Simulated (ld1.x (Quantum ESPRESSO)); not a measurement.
# Niobium: generating and testing a TM potential

Do these settings give a usable potential? It is generated, then checked for transferability, scattering, ghosts and hardness.

Program: ld1.x (Quantum ESPRESSO) 7.5. Reference atom: LDA (PW92), scalar-relativistic, spherical and spin-unpolarised. All values are calculated.

## (1) The atom and the settings

Typed settings, in words:

```json
{"element": "niobium (Nb, Z = 41)", "type": "norm-conserving Troullier–Martins (Kleinman–Bylander form)", "frozen core": "[Kr]", "valence charge": "5", "reference configuration": "4d4 5s1 5p0", "partial waves": "5s (bound): rc 2.50 bohr; 5p (bound, empty): rc 4.20 bohr; 4f channel at 0.35 Ry: rc 3.50 bohr; 4d (bound): rc 2.60 bohr", "local potential": "the d channel", "core correction": "a·sin(br)/r model core inside 2.55 bohr"}
```

An earlier all-electron run gives the scale for the radii.

All-electron outer shells of the reference configuration (LDA (PW92), scalar-relativistic, ld1.x):

```json
{"shell": "4s", "level (eV)": "-58.46", "outermost node (bohr)": "0.53", "outermost maximum (bohr)": "1.02"}
{"shell": "4p", "level (eV)": "-34.61", "outermost node (bohr)": "0.54", "outermost maximum (bohr)": "1.12"}
{"shell": "5s", "level (eV)": "-4.19", "outermost node (bohr)": "1.40", "outermost maximum (bohr)": "3.04"}
{"shell": "4d", "level (eV)": "-3.21", "outermost node (bohr)": "0.55", "outermost maximum (bohr)": "1.51"}
{"shell": "5p", "level (eV)": "-1.22", "outermost node (bohr)": "1.62", "outermost maximum (bohr)": "4.21"}
```

## (2) The generation run

Nb.in

```
 &input
   title='Nb', zed=41., rel=1, dft='PW', iswitch=3,
   config='[Kr] 4d4 4f-2 5s1 5p0',
   nld=4, rlderiv=4.55, eminld=-2.0, emaxld=5.0, deld=0.02
 /
 &inputp
   pseudotype=2, tm=.true., lloc=2,
   nlcc=.true., rcore=2.55,
   file_pseudopw='Nb.UPF', file_wfcaegen='ae.wfc', file_wfcncgen='nc.wfc', file_beta='beta', file_chi='chi'
 /
4
5S  1  0   1.00   0.00  2.50  2.50  0.0
5P  2  1   0.00   0.00  4.20  4.20  0.0
4F  4  3  -2.00   0.35  3.50  3.50  0.0
4D  3  2   4.00   0.00  2.60  2.60  0.0
 &test
   configts(1)='4d4 5s1 5p0'
 /
```

Started as:

```console
ld1.x < Nb.in > Nb.out
```

What the program wrote to Nb.out (without the banner and most projector matrices):

```text
     Program LD1 v.7.5
     --------------------------- All-electron run ----------------------------

     Nb
     scalar relativistic calculation

     atomic number is 41.00
     dft =PW   lsd =0 sic =0 latt =0  beta=0.20 tr2=1.0E-14
     Exchange-correlation= PW
                           (   1   4   0   0   0   0   0)
     mesh =1227 r(mesh) = 100.62774 a.u. xmin = -7.00 dx = 0.01250
     1 Ry =  13.60569312 eV, c = 137.03599908

     n l     nl                  e(Ry)          e(Ha)          e(eV)
     1 0     1S 1( 2.00)     -1380.4395      -690.2197    -18781.8356
     2 0     2S 1( 2.00)      -193.1360       -96.5680     -2627.7485
     2 1     2P 1( 6.00)      -172.5887       -86.2943     -2348.1887
     3 0     3S 1( 2.00)       -32.1809       -16.0905      -437.8437
     3 1     3P 1( 6.00)       -25.4651       -12.7326      -346.4706
     4 0     4S 1( 2.00)        -4.2970        -2.1485       -58.4637
     4 1     4P 1( 6.00)        -2.5439        -1.2719       -34.6115
     3 2     3D 1(10.00)       -14.4491        -7.2245      -196.5896
     4 2     4D 1( 4.00)        -0.2358        -0.1179        -3.2076
     5 0     5S 1( 1.00)        -0.3083        -0.1542        -4.1949
     5 1     5P 1( 0.00)        -0.0897        -0.0449        -1.2207

     final scf error:  2.6E-15 reached in  32 iterations

     Etot =   -7631.091569 Ry,   -3815.545785 Ha, -103826.290084 eV

     Ekin =    7854.867371 Ry,    3927.433686 Ha,  106870.914974 eV
     Encl =  -18393.086457 Ry,   -9196.543228 Ha, -250250.689916 eV
     Eh   =    3136.226939 Ry,    1568.113470 Ha,   42670.541300 eV
     Exc  =    -229.099423 Ry,    -114.549711 Ha,   -3117.056441 eV

     normalization and overlap integrals

     s(1S/1S) =  1.000000  <r> =   0.0361  <r2> =    0.0018  r(max) =   0.0235
     s(2S/2S) =  1.000000  <r> =   0.1582  <r2> =    0.0295  r(max) =   0.1335
     s(2P/2P) =  1.000000  <r> =   0.1378  <r2> =    0.0232  r(max) =   0.1066
     s(3S/3S) =  1.000000  <r> =   0.4441  <r2> =    0.2261  r(max) =   0.3961
     s(3P/3P) =  1.000000  <r> =   0.4465  <r2> =    0.2322  r(max) =   0.3912
     s(4S/4S) =  1.000000  <r> =   1.1576  <r2> =    1.5219  r(max) =   1.0242
     s(4P/4P) =  1.000000  <r> =   1.3025  <r2> =    1.9520  r(max) =   1.1179
     s(3D/3D) =  1.000000  <r> =   0.4333  <r2> =    0.2265  r(max) =   0.3325
     s(4D/4D) =  1.000000  <r> =   2.2161  <r2> =    6.2603  r(max) =   1.5090
     s(5S/5S) =  1.000000  <r> =   3.6832  <r2> =   15.5822  r(max) =   3.0387
     s(5P/5P) =  1.000000  <r> =   5.2701  <r2> =   32.5743  r(max) =   4.2056

     ------------------------ End of All-electron run ------------------------

     --------------------- Generating NC pseudopotential ---------------------

      Generating local pot.: lloc=2, matching radius rcloc =   2.6000

      Computing core charge for nlcc:

       r > 2.55 : true rho core
       r < 2.55 : rho core = a sin(br)/r    a=   0.41  b=   1.10

      Integrated core pseudo-charge :   1.14

      Wfc   5S  rcut= 2.488  Using Troullier-Martins method

      Wfc   5P  rcut= 4.206  Using Troullier-Martins method

      Wfc   4F  rcut= 3.530  Using Troullier-Martins method

     ------------------- End of pseudopotential generation -------------------

     [... the all-electron block is printed once more ...]


     Computing logarithmic derivative in   4.56171
     Computing logarithmic derivative in   4.56171
     Computing the partial wave expansion
     R is outside the sphere for l=    0 j= 0.00
     R is outside the sphere for l=    1 j= 0.00
       no projector for channel:   2
     R is outside the sphere for l=    3 j= 0.00

     ---------------------- Testing the pseudopotential ----------------------

     Nb
     scalar relativistic calculation

     atomic number is 41.00   valence charge is  5.00
     dft =PW   lsd =0 sic =0 latt =0  beta=0.20 tr2=1.0E-14
     mesh =1227 r(mesh) = 100.62774 xmin = -7.00 dx = 0.01250

     n l     nl             e AE (Ry)        e PS (Ry)    De AE-PS (Ry)
     3 2     4D   1( 4.00)       -0.23575       -0.23575        0.00000
     1 0     5S   1( 1.00)       -0.30832       -0.30832       -0.00000
     2 1     5P   1( 0.00)       -0.08972       -0.08972        0.00000

     eps = 3.6E-15  iter = 12

     Etot =   -7631.091569 Ry,   -3815.545785 Ha, -103826.290084 eV
     Etotps =   -10.341678 Ry,      -5.170839 Ha,    -140.705700 eV

     Ekin =      11.603480 Ry,       5.801740 Ha,     157.873385 eV
     Encl =     -27.910950 Ry,     -13.955475 Ha,    -379.747823 eV
     Ehrt =       9.161967 Ry,       4.580984 Ha,     124.654917 eV
     Ecxc =      -3.532131 Ry,      -1.766066 Ha,     -48.057096 eV
     (Ecc =      -0.503824 Ry,      -0.251912 Ha,      -6.854877 eV)
     Epseu=       0.335956 Ry,       0.167978 Ha,       4.570916 eV

     ---------------------- End of pseudopotential test ----------------------
```

Run time: 3.6 s. Hardware: 1 thread of Neoverse-N1, shared host. This counts the later configuration tests of the new file too.

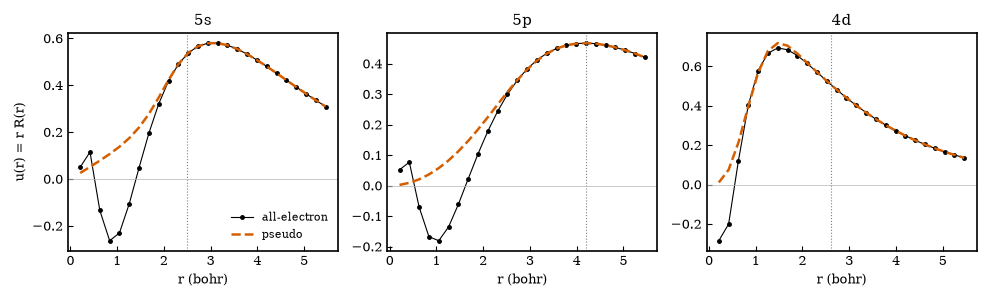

Bound waves of the atom and their pseudo partners (5s, 5p, 4d), with the matching radii dotted. The curves join 26 sampled radii, too few to resolve the innermost nodes.

## (3) Transferability test

Nb.test.in

```
 &input
   title='Nb', zed=41., rel=1, dft='PW', iswitch=2,
   config='[Kr] 4d4 4f-2 5s1 5p0'
 /
 &test
   file_pseudo='Nb.UPF', nconf=10,
   configts(1)='4d4 5s1 5p0',
   configts(2)='4d4 5s0 5p0',
   configts(3)='4d3 5s0 5p0',
   configts(4)='4d2 5s0 5p0',
   configts(5)='4d4.5 5s0.5 5p0',
   configts(6)='4d4 5s0.5 5p0',
   configts(7)='4d3 5s1 5p1',
   configts(8)='4d1 5s0 5p0',
   configts(9)='4d4 5s1 5p0', lsdts(9)=1,
   configts(10)='4d4 5s0 5p0', lsdts(10)=1
 /
```

Started as:

```console
ld1.x < Nb.test.in > Nb.test.out
```

Nb.test.out, the pseudopotential blocks, each with the warnings that came before it:

```text
     ---------------------- Testing the pseudopotential ----------------------

     Nb
     scalar relativistic calculation

     atomic number is 41.00   valence charge is  5.00
     dft =PW   lsd =0 sic =0 latt =0  beta=0.20 tr2=1.0E-14
     mesh =1227 r(mesh) = 100.62774 xmin = -7.00 dx = 0.01250

     n l     nl             e AE (Ry)        e PS (Ry)    De AE-PS (Ry)
     3 2     4D   1( 4.00)       -0.23575       -0.23575        0.00000
     1 0     5S   1( 1.00)       -0.30832       -0.30832       -0.00000
     2 1     5P   1( 0.00)       -0.08972       -0.08972        0.00000

     eps = 3.6E-15  iter = 12

     Etot =   -7631.091569 Ry,   -3815.545785 Ha, -103826.290084 eV
     Etotps =   -10.341678 Ry,      -5.170839 Ha,    -140.705700 eV

     Ekin =      11.603480 Ry,       5.801740 Ha,     157.873385 eV
     Encl =     -27.910950 Ry,     -13.955475 Ha,    -379.747823 eV
     Ehrt =       9.161967 Ry,       4.580984 Ha,     124.654917 eV
     Ecxc =      -3.532131 Ry,      -1.766066 Ha,     -48.057096 eV
     (Ecc =      -0.503824 Ry,      -0.251912 Ha,      -6.854877 eV)
     Epseu=       0.335956 Ry,       0.167978 Ha,       4.570916 eV

     ---------------------- End of pseudopotential test ----------------------

     Warning: n=2, l=1 expected 0 nodes, found 1
     ---------------------- Testing the pseudopotential ----------------------

     Nb
     [...]
     n l     nl             e AE (Ry)        e PS (Ry)    De AE-PS (Ry)
     3 2     4D   1( 4.00)       -0.70169       -0.70151       -0.00018
     1 0     5S   1( 0.00)       -0.71483       -0.71556        0.00074
     2 1     5P   1( 0.00)       -0.43445       -0.43445        0.00000

     eps = 6.6E-15  iter =  9

     Etot =   -7630.583798 Ry,   -3815.291899 Ha, -103819.381499 eV
     Etotps =    -9.833524 Ry,      -4.916762 Ha,    -133.791915 eV
     dEtot_ae =       0.507772 Ry
     dEtot_ps =       0.508154 Ry,   Delta E=      -0.000382 Ry

     [...]
     ---------------------- End of pseudopotential test ----------------------

     ---------------------- Testing the pseudopotential ----------------------

     Nb
     [...]
     n l     nl             e AE (Ry)        e PS (Ry)    De AE-PS (Ry)
     3 2     4D   1( 3.00)       -1.42025       -1.42787        0.00762  !
     1 0     5S   1( 0.00)       -1.26362       -1.26711        0.00349
     2 1     5P   1( 0.00)       -0.90638       -0.90638        0.00000

     eps = 3.9E-15  iter =  7

     Etot =   -7629.534689 Ry,   -3814.767344 Ha, -103805.107646 eV
     Etotps =    -8.781224 Ry,      -4.390612 Ha,    -119.474637 eV
     dEtot_ae =       1.556880 Ry
     dEtot_ps =       1.560454 Ry,   Delta E=      -0.003574 Ry

     [...]
     ---------------------- End of pseudopotential test ----------------------

     Warning: n=1, l=0 expected 0 nodes, found 1
     ---------------------- Testing the pseudopotential ----------------------

     Nb
     [...]
     n l     nl             e AE (Ry)        e PS (Ry)    De AE-PS (Ry)
     3 2     4D   1( 2.00)       -2.26320       -2.27935        0.01616  !
     1 0     5S   1( 0.00)       -1.89119       -1.95644        0.06525  !
     2 1     5P   1( 0.00)       -1.46184       -1.46184        0.00000

     eps = 1.7E-15  iter =  7

     Etot =   -7627.702050 Ry,   -3813.851025 Ha, -103780.173321 eV
     Etotps =    -6.936172 Ry,      -3.468086 Ha,     -94.371431 eV
     dEtot_ae =       3.389520 Ry
     dEtot_ps =       3.405506 Ry,   Delta E=      -0.015986 Ry

     [...]
     ---------------------- End of pseudopotential test ----------------------

     ---------------------- Testing the pseudopotential ----------------------

     Nb
     [...]
     n l     nl             e AE (Ry)        e PS (Ry)    De AE-PS (Ry)
     3 2     4D   1( 4.50)       -0.19055       -0.18974       -0.00081
     1 0     5S   1( 0.50)       -0.28849       -0.28909        0.00060
     2 1     5P   1( 0.00)       -0.08024       -0.08091        0.00067

     eps = 4.3E-15  iter = 12

     Etot =   -7631.048792 Ry,   -3815.524396 Ha, -103825.708076 eV
     Etotps =   -10.298461 Ry,      -5.149230 Ha,    -140.117700 eV
     dEtot_ae =       0.042777 Ry
     dEtot_ps =       0.043217 Ry,   Delta E=      -0.000440 Ry

     [...]
     ---------------------- End of pseudopotential test ----------------------

     ---------------------- Testing the pseudopotential ----------------------

     Nb
     [...]
     n l     nl             e AE (Ry)        e PS (Ry)    De AE-PS (Ry)
     3 2     4D   1( 4.00)       -0.45889       -0.45868       -0.00021
     1 0     5S   1( 0.50)       -0.50600       -0.50624        0.00025
     2 1     5P   1( 0.00)       -0.25592       -0.25618        0.00025

     eps = 1.5E-16  iter = 12

     Etot =   -7630.888630 Ry,   -3815.444315 Ha, -103823.528961 eV
     Etotps =   -10.138638 Ry,      -5.069319 Ha,    -137.943198 eV
     dEtot_ae =       0.202939 Ry
     dEtot_ps =       0.203040 Ry,   Delta E=      -0.000101 Ry

     [...]
     ---------------------- End of pseudopotential test ----------------------

     BEWARE! Errors in PS-KS equations
     ---------------------- Testing the pseudopotential ----------------------

     Nb
     [...]
     n l     nl             e AE (Ry)        e PS (Ry)    De AE-PS (Ry)
     3 2     4D   1( 3.00)       -0.43655       -0.85773        0.42119  !
     1 0     5S   1( 1.00)       -0.41603       -0.79340        0.37737  !
     2 1     5P   1( 1.00)       -0.16098       -0.16098        0.00000

     eps = 9.2E-15  iter = 28

     Etot =   -7630.883955 Ry,   -3815.441977 Ha, -103823.465347 eV
     Etotps =    -9.971042 Ry,      -4.985521 Ha,    -135.662940 eV
     dEtot_ae =       0.207614 Ry
     dEtot_ps =       0.370636 Ry,   Delta E=      -0.163022 Ry

     [...]
     ---------------------- End of pseudopotential test ----------------------

     ---------------------- Testing the pseudopotential ----------------------

     Nb
     [...]
     n l     nl             e AE (Ry)        e PS (Ry)    De AE-PS (Ry)
     3 2     4D   1( 1.00)       -3.20403       -3.21184        0.00781  !
     1 0     5S   1( 0.00)       -2.58186       -2.58186        0.00000
     2 1     5P   1( 0.00)       -2.08500       -2.08500        0.00000

     eps = 1.0E-18  iter =  7

     Etot =   -7624.975918 Ry,   -3812.487959 Ha, -103743.082417 eV
     Etotps =    -4.195441 Ry,      -2.097720 Ha,     -57.081878 eV
     dEtot_ae =       6.115651 Ry
     dEtot_ps =       6.146238 Ry,   Delta E=      -0.030587 Ry

     [...]
     ---------------------- End of pseudopotential test ----------------------

     ---------------------- Testing the pseudopotential ----------------------

     Nb
     [...]
     n l     nl             e AE (Ry)        e PS (Ry)    De AE-PS (Ry)
     3 2     4D   1( 4.00)       -0.28007       -0.28934        0.00927  !
     1 0     5S   1( 1.00)       -0.34314       -0.33723       -0.00591  !
     2 1     5P   1( 0.00)       -0.10784       -0.10379       -0.00404
     3 2     4D   2( 0.00)       -0.10725       -0.03218       -0.07508  !
     1 0     5S   2( 0.00)       -0.20441       -0.18897       -0.01545  !
     2 1     5P   2( 0.00)       -0.03045       -0.02484       -0.00561  !

     eps = 1.8E-15  iter = 15

     Etot =   -7631.291379 Ry,   -3815.645689 Ha, -103829.008629 eV
     Etotps =   -10.649799 Ry,      -5.324899 Ha,    -144.897895 eV
     dEtot_ae =      -0.199809 Ry
     dEtot_ps =      -0.308121 Ry,   Delta E=       0.108311 Ry

     [...]
     ---------------------- End of pseudopotential test ----------------------

     ---------------------- Testing the pseudopotential ----------------------

     Nb
     [...]
     n l     nl             e AE (Ry)        e PS (Ry)    De AE-PS (Ry)
     3 2     4D   1( 4.00)       -0.75537       -0.76877        0.01340  !
     1 0     5S   1( 0.00)       -0.75062       -0.74606       -0.00455
     2 1     5P   1( 0.00)       -0.45597       -0.45597        0.00000
     3 2     4D   2( 0.00)       -0.58853       -0.48928       -0.09924  !
     1 0     5S   2( 0.00)       -0.63174       -0.61190       -0.01984  !
     2 1     5P   2( 0.00)       -0.37753       -0.36781       -0.00972  !

     eps = 2.1E-15  iter = 12

     Etot =   -7630.747320 Ry,   -3815.373660 Ha, -103821.606336 eV
     Etotps =   -10.110951 Ry,      -5.055475 Ha,    -137.566493 eV
     dEtot_ae =       0.344249 Ry
     dEtot_ps =       0.230728 Ry,   Delta E=       0.113522 Ry

     [...]
     ---------------------- End of pseudopotential test ----------------------
```

1 test gave no usable energy difference (4d3 5s1 5p1).

The tests as a table, with energies relative to 4d4 5s1 5p0. Spin-polarised rows fill open shells by Hund's rule and count from the unpolarised reference. A star marks tests that logged a warning. The frozen-core shift comes from a second all-electron run, not shown, with the core orbitals held at their reference shape; it is that run's ΔE less the relaxed one.

```csv
valence configuration,charge,ΔE all-electron (eV),error AE − PS (meV),frozen-core shift (meV)
4d4 5s0 5p0 *,+1,6.909,-5.2,+3.2
4d3 5s0 5p0,+2,21.182,-49,+79
4d2 5s0 5p0 *,+3,46.117,-218,+537
4d4.5 5s0.5 5p0,0,0.582,-6.0,+6.3
4d4 5s0.5 5p0,+0.5,2.761,-1.4,+1.1
4d1 5s0 5p0,+4,83.208,-416,+1759
4d4 5s1 5p0 (spin-polarised),0,-2.719,+1474,+14
4d4 5s0 5p0 (spin-polarised),+1,4.684,+1545,+15
```

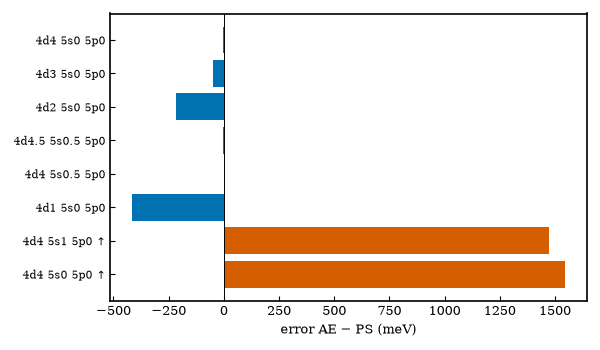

Error of the potential in each test configuration; ↑ marks spin-polarised tests.

## (4) Scattering by logarithmic derivatives

Taken from the files of the generation run. The phase is arctan(r·u′/u) with u = r·R, unwrapped, with energies in Ry. A pole is an energy at which the radial function vanishes at the test radius. The pseudo phase is shifted by a multiple of π to meet the all-electron one at the reference energy. Levels narrower than the energy grid can be missing from the poles. The last column is the largest difference on the grid between −1 and +1 Ry.

```tsv
channel	radius (bohr)	reference (Ry)	poles AE	poles PS	window around the reference with phases within 0.05 rad (Ry)	largest difference near zero (rad)
s	4.56	-0.31	-0.01, 2.48	-0.01, 2.23, 4.73	below 0.8	0.085
p	4.56	-0.09	0.49, 3.11	-0.49, 0.50, 3.00	-0.5 to 1.5	3.138
d	4.56	-0.24	-0.18, 1.50, 4.34	-0.18, 1.54, 4.54	below 0.5	0.057
f	4.56	0.35	1.36, 3.18	1.37, 3.38	below 1.9	0.003
```

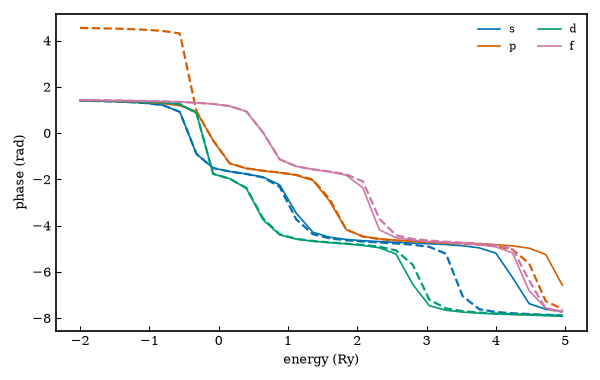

All-electron (solid) and pseudo (dashed) phases against energy.

## (5) Cutoff and ghost test in a Bessel basis

A separate test, outside the generator: the pseudo-atom's Hamiltonian at the reference potential is diagonalised in spherical Bessel functions j_l(qr) that vanish at 20 bohr, with q² up to the cutoff.

All-electron valence levels (Ry): 5s -0.3083, 5p -0.0897, 4d -0.2357. The lowest levels of each channel (Ry) by cutoff; the last column sums, over occupied levels, occupation times the distance from the level at 400 Ry. A positive value at high cutoff is not a bound level.

```
cutoff (Ry)     s #1     s #2     p #1     p #2    f #1     d #1  Σ f·Δε (mRy)
          8  -1.8790  -0.3032  -0.0897   0.0490  0.1044  -0.0283         835.1
         10  -2.3987  -0.3063  -0.0897   0.0485  0.1044  -0.0751         644.7
         12  -2.7169  -0.3075  -0.1024  -0.0897  0.1044  -0.1270         435.8
         15  -2.8803  -0.3078  -0.3332  -0.0897  0.1044  -0.1721         255.3
         18  -2.9626  -0.3078  -0.4155  -0.0897  0.1044  -0.2145          85.5
         25  -2.9746  -0.3082  -0.4861  -0.0897  0.1044  -0.2333          10.0
         30  -2.9747  -0.3082  -0.4906  -0.0897  0.1044  -0.2355           1.0
         35  -2.9747  -0.3083  -0.4907  -0.0897  0.1044  -0.2357           0.3
         40  -2.9748  -0.3083  -0.4908  -0.0897  0.1044  -0.2357           0.2
         45  -2.9748  -0.3083  -0.4910  -0.0897  0.1044  -0.2357           0.1
        400  -2.9751  -0.3083  -0.4912  -0.0897  0.1044  -0.2357           0.0
```

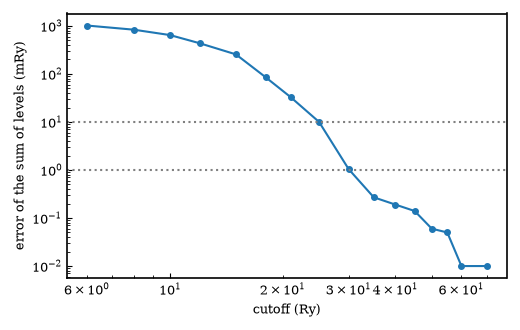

Occupation-weighted error of the valence levels against the cutoff; the dotted lines mark 10 and 1 mRy.

The sum stays within 10 mRy from 30 Ry and within 1 mRy from 35 Ry. The sum leaves out empty levels, which can need more. Ghost test: ghost states, bound below the all-electron valence or empty levels of the same l: s at -40.5 eV, p at -6.7 eV.

## (6) What came out

```
                                                quantity                                        value
               cutoffs for 10 and 1 mRy, occupied levels                              30 Ry and 35 Ry
                                            bound ghosts                s at -40.48 eV, p at -6.68 eV
         largest test error (AE − PS), unpolarised tests  -416 meV, for 4d1 5s0 5p0 (1 test unsolved)
largest phase difference near zero energy, channels read                                    3.138 rad
```

A bound ghost (s, p) makes it unfit for use: electrons can fall into a state that the atom doesn't have. The worst unpolarised test, 4d1 5s0 5p0, is off by 416 meV on 83.2 eV; by total energies transferability rates as poor. That test lies far up in energy; among those under 40 eV, nearer to bonding, the largest error is 49 meV. The spin-polarised tests miss by far more, up to 1545 meV (4d4 5s0 5p0). Of the tests 1 gave no usable energy difference, which is a warning in itself. It counts as soft on the atom at that tolerance, with 30 Ry needed at the looser tolerance. The slowest occupied level is 4d: taken alone it needs 30 Ry to come within 1 mRy, against 12 Ry for 5s. Near zero energy the largest phase difference among the channels read is 3.14 rad, in the p channel. A step near π is an extra or missing state, not a misfit of shape. The pseudo curves have a pole with no partner nearby in the atom's: p at -0.49 Ry. All of this concerns the isolated atom, not yet a solid.
